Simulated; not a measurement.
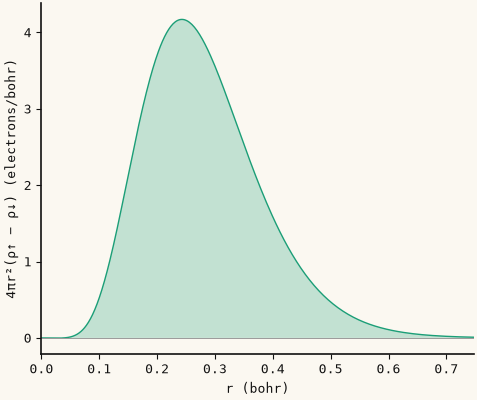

The Am⁴⁸⁺ ion; electrons: [Kr] 4d10 4f1 (high spin). Computed with the in-house radial solver: scalar-relativistic Kohn-Sham, Wu-Cohen GGA, spin-polarised, spherical densities, point nucleus.

The plot shows the radial spin density.

> Read the plot.

The curve integrates to 1 unpaired electron, held by 4f (+1). Its largest value, 4.17 electrons/bohr, lies near r = 0.24 bohr. Regions of the opposite sign are negligible.

Run time: the run behind this took 0.21 s of wall time on one thread (processor not recorded).
